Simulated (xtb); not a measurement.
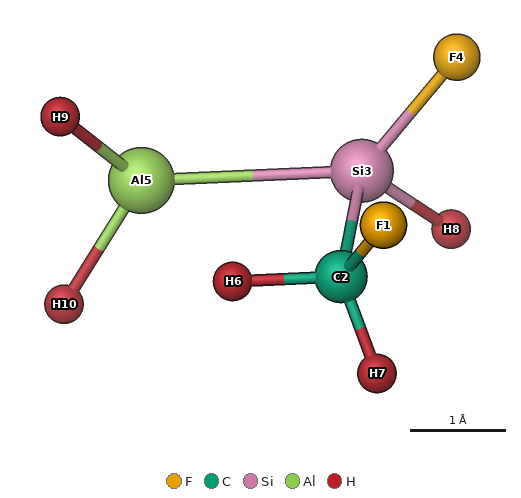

*The structure as given in the input (ball-and-stick view, seen at an oblique angle; atoms are numbered from 1 in the order of the input). Sticks mark near contacts.*

Bond lengths as drawn: Al–H 1.57 Å, Al–Si 2.33 Å, C–F 1.35 Å, C–H 1.09 to 1.15 Å, C–Si 1.91 Å, F–Si 1.66 Å and H–Si 1.45 Å.

CH5AlF2Si: frequency calculation

The run: frequency calculation of CH5AlF2Si. Method and program: GFN0-xTB (xtb 6.7.1).

The geometry was optimised with GFN0-xTB.

### What the program printed
```
* xtb version 6.7.1
   ID    Z sym.   atoms
    1    9 F      1, 4
    2    6 C      2
    3   14 Si     3
    4   13 Al     5
    5    1 H      6-10

           -------------------------------------------------
          |                Calculation Setup                |
           -------------------------------------------------

          program call               : xtb input.xyz -I xtb.inp --gfn 0 --hess
          coordinate file            : input.xyz
          omp threads                :                     1

molecular fragmentation (1/2 indicates fragments):
1111111112
# atoms in fragment 1/2:     9     1
 fragment masses (1/2) :      109.11        1.01
CMA distance (Bohr)    :   5.997
constraining FC (au)   :  0.0500

           -------------------------------------------------
          |                 G F N 0 - x T B                 |
           -------------------------------------------------

      * Hamiltonian:
        H0-scaling (s, p, d)           2.000000    2.486800    2.270000
        zeta-weighting                 1.000000
      * Dispersion:
        s8                             2.850000
        a1                             0.800000
        a2                             4.600000
        s9                             0.000000
      * Repulsion:
        kExp                           1.500000
        rExp                           1.000000
      * Coulomb:
        alpha                          0.000000
        third order                    atomic
        anisotropic                    false
      * Polar bond correction:
        rad-shift                      0.053700
        strength                      -0.012900
        en-exp                         3.484700
        en-scale                       0.509700

          ...................................................
          :                      SETUP                      :
          :.................................................:
          :  # basis functions                  42          :
          :  # atomic orbitals                  40          :
          :  # shells                           22          :
          :  # electrons                        30          :
          :  electronic temp.          300.0000000     K    :
          :  accuracy                    1.0000000          :
          :  -> integral cutoff          0.2500000E+02      :
          :  -> integral neglect         0.1000000E-07      :
          ...................................................
  Checking positiv definite overlap ...  done.

         #    Occupation            Energy/Eh            Energy/eV
      -------------------------------------------------------------
         1        2.0000           -0.8239707             -22.4214
       ...           ...                  ...                  ...
         9        2.0000           -0.4705989             -12.8056
        10        2.0000           -0.4513213             -12.2811
        11        2.0000           -0.4448699             -12.1055
        12        2.0000           -0.4435538             -12.0697
        13        2.0000           -0.4343022             -11.8180
        14        2.0000           -0.4213273             -11.4649
        15        2.0000           -0.3878997             -10.5553 (HOMO)
        16                         -0.2700041              -7.3472 (LUMO)
        17                         -0.2643827              -7.1942
        18                         -0.2300057              -6.2588
        19                         -0.1996186              -5.4319
        20                         -0.1586737              -4.3177
       ...                                ...                  ...
        40                          3.1777091              86.4699
      -------------------------------------------------------------
                  HL-Gap            0.1178956 Eh            3.2081 eV
             Fermi-level            0.0000000 Eh            0.0000 eV

 EHT (total)                   0 d,  0 h,  0 min,  0.002 sec
 EHT setup                      ...        0 min,  0.000 sec (  2.315%)
 Coordination number            ...        0 min,  0.000 sec (  1.069%)
 EEQ model density              ...        0 min,  0.000 sec (  1.067%)
 D4 Dispersion                  ...        0 min,  0.000 sec (  3.927%)
 Integral evaluation            ...        0 min,  0.001 sec ( 30.577%)
 Cholesky factorization         ...        0 min,  0.000 sec (  1.382%)
 Zeroth order Hamiltonian       ...        0 min,  0.000 sec ( 11.121%)
 Gradient calculation           ...        0 min,  0.001 sec ( 45.549%)

         :::::::::::::::::::::::::::::::::::::::::::::::::::::
         ::                     SUMMARY                     ::
         :::::::::::::::::::::::::::::::::::::::::::::::::::::
         :: total energy             -15.840434661813 Eh    ::
         :: gradient norm              0.000115609217 Eh/a0 ::
         :: HOMO-LUMO gap              3.208103373368 eV    ::
         ::.................................................::
         :: H0 energy                -15.823560261112 Eh    ::
         :: repulsion energy           0.105676515703 Eh    ::
         :: electrostat energy        -0.108073100950 Eh    ::
         :: -> Gsolv                   0.000000000000 Eh    ::
         ::    -> Gsasa                0.000000000000 Eh    ::
         ::    -> Gshift               0.000000000000 Eh    ::
         :: dispersion energy         -0.002340234033 Eh    ::
         :: short-range corr.         -0.012137581421 Eh    ::
         :: add. restraining           0.000000000000 Eh    ::
         :: total charge               0.000000000000 e     ::
         :::::::::::::::::::::::::::::::::::::::::::::::::::::

           -------------------------------------------------
          |                Numerical Hessian                |
           -------------------------------------------------
step length          :   0.01000
SCC accuracy         :   0.30000
Hessian scale factor :   1.00000
frozen atoms in %    :   0.00000    0
RMS gradient         :   0.00012
estimated CPU  time      0.00 min

writing file <hessian>.

 projected vibrational frequencies (cm⁻¹)
eigval :       -0.00    -0.00    -0.00     0.00     0.00     0.00
eigval :       61.10    89.31   117.19   173.81   247.45   290.61
eigval :      408.45   417.29   432.36   502.69   567.68   601.58
eigval :      648.29   679.28   760.71  1111.49  1157.25  1243.57
eigval :     1341.35  1603.17  1614.85  2050.10  2346.38  3055.01
           -------------------------------------------------
          |                Property Printout                |
           -------------------------------------------------

    * Orbital Energies and Occupations

         #    Occupation            Energy/Eh            Energy/eV
      -------------------------------------------------------------
         1        2.0000           -0.8239707             -22.4214
       ...           ...                  ...                  ...
         3        2.0000           -0.6023649             -16.3912
         4        2.0000           -0.5598266             -15.2337
         5        2.0000           -0.5425937             -14.7647
         6        2.0000           -0.5189601             -14.1216
         7        2.0000           -0.5082270             -13.8296
         8        2.0000           -0.4857680             -13.2184
         9        2.0000           -0.4705989             -12.8056
        10        2.0000           -0.4513213             -12.2811
        11        2.0000           -0.4448699             -12.1055
        12        2.0000           -0.4435538             -12.0697
        13        2.0000           -0.4343022             -11.8180
        14        2.0000           -0.4213273             -11.4649
        15        2.0000           -0.3878997             -10.5553 (HOMO)
        16                         -0.2700041              -7.3472 (LUMO)
        17                         -0.2643827              -7.1942
        18                         -0.2300057              -6.2588
        19                         -0.1996186              -5.4319
        20                         -0.1586737              -4.3177
        21                         -0.1304419              -3.5495
        22                         -0.1203015              -3.2736
        23                         -0.1111463              -3.0244
        24                         -0.0941338              -2.5615
        25                         -0.0895793              -2.4376
        26                         -0.0789471              -2.1483
       ...                                ...                  ...
        40                          3.1777091              86.4699
      -------------------------------------------------------------
                  HL-Gap            0.1178956 Eh            3.2081 eV
             Fermi-level            0.0000000 Eh            0.0000 eV

     #   Z          covCN         q      C6AA      α(0)
     1   9 F        0.789    -0.212    11.411     3.891
     2   6 C        3.674    -0.141    26.217     7.420
     3  14 Si       3.424     0.462   145.018    22.757
     4   9 F        0.704    -0.277    12.116     4.011
     5  13 Al       3.091     0.217   142.389    23.237
     6   1 H        1.151     0.044     2.381     2.409
     7   1 H        0.924     0.092     1.864     2.135
     8   1 H        0.921    -0.084     5.020     3.504
     9   1 H        0.877    -0.042     3.914     3.097
    10   1 H        0.876    -0.059     4.346     3.264

 Mol. C6AA /au·bohr⁶  :       1974.195799
 Mol. C8AA /au·bohr⁸  :      91609.797134
 Mol. α(0) /au        :         75.725484

Wiberg/Mayer (AO) data.
largest (>0.10) Wiberg bond orders for each atom

 ---------------------------------------------------------------------------
     #   Z sym  total        # sym  WBO       # sym  WBO       # sym  WBO
 ---------------------------------------------------------------------------
     1   9 F    1.072 --     2 C    0.937
     2   6 C    3.753 --     7 H    0.950     1 F    0.937     3 Si   0.859
                             6 H    0.783     5 Al   0.193
     3  14 Si   3.834 --     5 Al   1.003     4 F    0.992     2 C    0.859
                             8 H    0.850
     4   9 F    1.031 --     3 Si   0.992
     5  13 Al   3.198 --     3 Si   1.003    10 H    0.870     9 H    0.869
                             2 C    0.193     6 H    0.176
     6   1 H    0.998 --     2 C    0.783     5 Al   0.176
     7   1 H    1.003 --     2 C    0.950
     8   1 H    0.926 --     3 Si   0.850
     9   1 H    0.892 --     5 Al   0.869
    10   1 H    0.892 --     5 Al   0.870
 ---------------------------------------------------------------------------

Topologies differ in total number of bonds
Writing topology from bond orders to xtbtopo.mol

 dipole moment from electron density (au)
     X       Y       Z
  -0.8850   0.3538  -1.0025  total (Debye):    3.516

           -------------------------------------------------
          |               Frequency Printout                |
           -------------------------------------------------
 projected vibrational frequencies (cm⁻¹)
eigval :       -0.00    -0.00    -0.00     0.00     0.00     0.00
eigval :       61.10    89.31   117.19   173.81   247.45   290.61
eigval :      408.45   417.29   432.36   502.69   567.68   601.58
eigval :      648.29   679.28   760.71  1111.49  1157.25  1243.57
eigval :     1341.35  1603.17  1614.85  2050.10  2346.38  3055.01
 reduced masses (amu)
   1: 21.01   2: 22.39   3: 23.62   4: 19.02   5: 20.91   6: 17.39   7: 15.31   8: 19.06
   9: 17.24  10: 16.94  11: 13.49  12: 13.69  13: 12.61  14:  3.68  15: 12.80  16:  2.25
  17: 12.95  18: 10.42  19:  5.77  20: 15.16  21:  4.10  22:  2.90  23:  4.81  24: 11.62
  25:  2.44  26:  2.00  27:  1.58  28:  1.82  29:  1.63  30:  1.77
 IR intensities (km·mol⁻¹)
   1:  2.30   2:  0.38   3:  0.71   4:  0.84   5:  0.34   6:  2.45   7:  1.11   8:  0.27
Molecule has no symmetry elements
It seems to be the C1 point group
   9:  4.95  10:  0.41  11:  4.92  12:  1.24  13:  2.20  14:  2.17  15:  2.11  16:  4.94
  17:  2.81  18:  3.60  19:  0.74  20:  2.62  21:  3.16  22: 10.87  23:  8.45  24:  3.11
  25:  2.23  26:  7.05  27: 17.72  28: 23.09  29:  0.27  30:  1.09
 Raman intensities (Ä⁴*amu⁻¹)
   1:  0.00   2:  0.00   3:  0.00   4:  0.00   5:  0.00   6:  0.00   7:  0.00   8:  0.00
   9:  0.00  10:  0.00  11:  0.00  12:  0.00  13:  0.00  14:  0.00  15:  0.00  16:  0.00
  17:  0.00  18:  0.00  19:  0.00  20:  0.00  21:  0.00  22:  0.00  23:  0.00  24:  0.00
  25:  0.00  26:  0.00  27:  0.00  28:  0.00  29:  0.00  30:  0.00
 output can be read by thermo (or use thermo option).
 writing <g98.out> molden fake output.
 recommended (thermochemical) frequency scaling factor: 1.0
           -------------------------------------------------
          |             Thermodynamic Functions             |
           -------------------------------------------------

c1  symmetry found (for desy threshold:  0.10E+00) used in thermo

          ...................................................
          :                      SETUP                      :
          :.................................................:
          :  # frequencies                          24      :
          :  # imaginary freq.                       0      :
          :  linear?                             false      :
          :  only rotor calc.                    false      :
          :  symmetry                               c1      :
          :  rotational number                       1      :
          :  scaling factor                  1.0000000      :
          :  rotor cutoff                   50.0000000 cm⁻¹ :
          :  imag. cutoff                  -20.0000000 cm⁻¹ :
          :.................................................:

    mode    ω/cm⁻¹     T·S(HO)/kcal·mol⁻¹    T·S(FR)/kcal·mol⁻¹   T·S(vib)
   ------------------------------------------------------------------------
       1     61.10    -1.31826 ( 69.03%)    -0.99681 ( 30.97%)    -1.21872
       2     89.31    -1.09571 ( 91.06%)    -0.88444 (  8.94%)    -1.07682
       3    117.19    -0.93802 ( 96.79%)    -0.80402 (  3.21%)    -0.93372
       4    173.81    -0.71372 ( 99.32%)    -0.68732 (  0.68%)    -0.71354
       5    247.45    -0.52137 ( 99.83%)    -0.58272 (  0.17%)    -0.52148
       6    290.61    -0.43840 ( 99.91%)    -0.53510 (  0.09%)    -0.43849
   ------------------------------------------------------------------------

   temp. (K)  partition function   enthalpy   heat capacity  entropy
                                   cal/mol     cal/K/mol   cal/K/mol   J/K/mol
 298.15  VIB   186.                 3544.689     21.874     21.866
         ROT  0.235E+06              888.752      2.981     27.561
         INT  0.438E+08             4433.441     24.855     49.427
         TR   0.112E+28             1481.254      4.968     39.987
         TOT                        5914.6948    29.8227    89.4139   374.1078

       T/K    H(0)-H(T)+PV         H(T)/Eh          T*S/Eh         G(T)/Eh
   ------------------------------------------------------------------------
    298.15    0.942567E-02    0.584540E-01    0.424834E-01    0.159706E-01
   ------------------------------------------------------------------------

         :::::::::::::::::::::::::::::::::::::::::::::::::::::
         ::                  THERMODYNAMIC                  ::
         :::::::::::::::::::::::::::::::::::::::::::::::::::::
         :: total free energy         -15.824464061305 Eh   ::
         ::.................................................::
         :: total energy              -15.840434661813 Eh   ::
         :: zero point energy           0.049028365984 Eh   ::
         :: G(RRHO) w/o ZPVE           -0.033057765476 Eh   ::
         :: G(RRHO) contrib.            0.015970600508 Eh   ::
         :::::::::::::::::::::::::::::::::::::::::::::::::::::

           -------------------------------------------------
          | TOTAL ENERGY              -15.840434661813 Eh   |
          | TOTAL ENTHALPY            -15.781980629641 Eh   |
          | TOTAL FREE ENERGY         -15.824464061305 Eh   |
          | GRADIENT NORM               0.000115609217 Eh/α |
          | HOMO-LUMO GAP               3.208103373368 eV   |
           -------------------------------------------------

------------------------------------------------------------------------
------------------------------------------------------------------------
 total:
 *  cpu-time:     0 d,  0 h,  0 min,  0.137 sec
 * ratio c/w:     1.000 speedup
 SCF:
 *  cpu-time:     0 d,  0 h,  0 min,  0.002 sec
 * ratio c/w:     0.999 speedup
 analytical hessian:
 *  cpu-time:     0 d,  0 h,  0 min,  0.128 sec
 * ratio c/w:     1.000 speedup
```

### File vibspectrum
```
$vibrational spectrum
#  mode     symmetry     wave number   IR intensity    selection rules
#                         cm**(-1)      (km*mol⁻¹)        IR
     1                      -0.00         0.00000          -
     2                      -0.00         0.00000          -
     3                      -0.00         0.00000          -
     4                       0.00         0.00000          -
     5                       0.00         0.00000          -
     6                       0.00         0.00000          -
     7        a             61.10         1.10658         YES
     8        a             89.31         0.26711         YES
     9        a            117.19         4.94754         YES
    10        a            173.81         0.40594         YES
    11        a            247.45         4.92202         YES
    12        a            290.61         1.23864         YES
    13        a            408.45         2.20127         YES
    14        a            417.29         2.16837         YES
    15        a            432.36         2.10946         YES
    16        a            502.69         4.94457         YES
    17        a            567.68         2.80746         YES
    18        a            601.58         3.60217         YES
    19        a            648.29         0.73891         YES
    20        a            679.28         2.62267         YES
    21        a            760.71         3.16021         YES
    22        a           1111.49        10.87025         YES
    23        a           1157.25         8.44678         YES
    24        a           1243.57         3.11195         YES
    25        a           1341.35         2.22556         YES
    26        a           1603.17         7.05379         YES
    27        a           1614.85        17.72182         YES
    28        a           2050.10        23.08796         YES
    29        a           2346.38         0.26824         YES
    30        a           3055.01         1.08990         YES
$end
```

### Standard error
```
normal termination of xtb
```

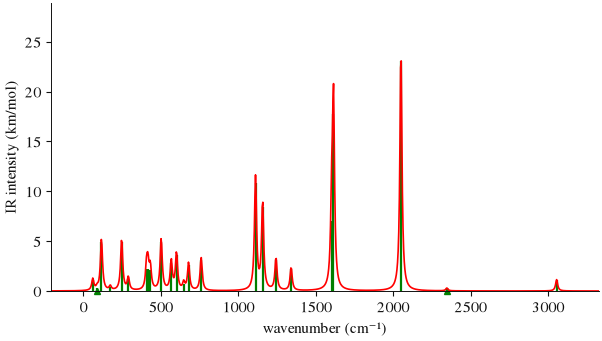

*Harmonic infrared spectrum, unscaled: sticks (degenerate modes added up, dark ones marked on the axis) with a Lorentzian envelope of 16 cm⁻¹ full width, scaled to the tallest stick.*

24 modes from 61 to 3055 cm⁻¹, none imaginary. The strongest line is at 2050 cm⁻¹ (23 km/mol).

This output came from the following input.

### Input (input.xyz)
```
10

F     -0.02573000    -1.64343300     1.33728500
C     -0.59124500    -0.67398700     0.58662100
Si     0.15467000    -0.48934600    -1.15840000
F      1.08579600    -1.85064200    -1.30342700
Al     0.75293100     1.53617200    -0.17351200
H     -0.29518800     0.31332200     1.09056700
H     -1.67428500    -0.77696100     0.65832200
H     -0.84198400    -0.83701600    -2.15751900
H      1.81197800     1.71400900     0.96803000
H     -0.29414200     2.65658200     0.15483200
```

### File .CHRG
```
0
```

### File .UHF
```
0
```

### File xtb.inp
```
$hess
   step=0.01
$end
```

Launch command:
```bash
xtb input.xyz -I xtb.inp --gfn 0 --hess > out.txt
```

### Key numbers

```tsv
quantity	value
outcome	converged
electrons treated	30
total energy	−15.840435 hartree
dispersion energy	−0.002340 hartree
basis functions	42
HOMO	−10.56 eV
LUMO	−7.35 eV
zero-point energy	0.049028 hartree
dipole moment	3.52 D
wavenumbers, lowest and highest	61 and 3055 cm⁻¹
hardware	1 thread of Intel Xeon (Granite Rapids), 128 GiB of memory available, shared host
peak memory	0.068 GiB
```

### Remarks

Settings chosen away from the usual ones: method = gfn0-xtb; task = frequencies; x = {"hess_step": 0.01}; geo = {"prev": 1}; partner = base.
